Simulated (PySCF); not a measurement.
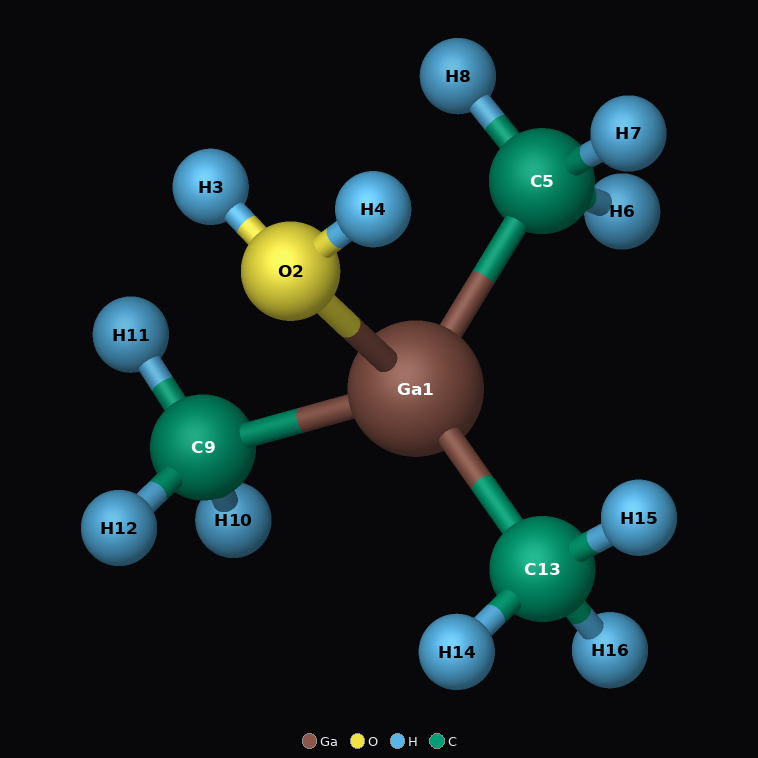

Computed geometry: PBE0-D3(BJ)/def2-SVP optimisation. No frequency run is at hand to confirm it as a minimum. Level of theory: delta-SCF UKS SCAN, pcX-2 on the ionised atom (unc-x2c-TZVPall on a metal), pcseg-1 elsewhere, spin-free X2C (PySCF 2.14.0).

Give the core-electron binding energies (to vacuum) of O2 1s, C5 1s.

| atom | level | binding energy (eV) |
| --- | --- | --- |
| O2 | 1s | 540.9 |
| C5 | 1s | 289.2 |

Time and hardware: the PySCF run behind this (16 atoms in its input) took 18 s (wall time) on one thread of Intel Xeon Platinum 8375C, with a peak memory of 0.56 GiB. The host was shared, so the time is rough.
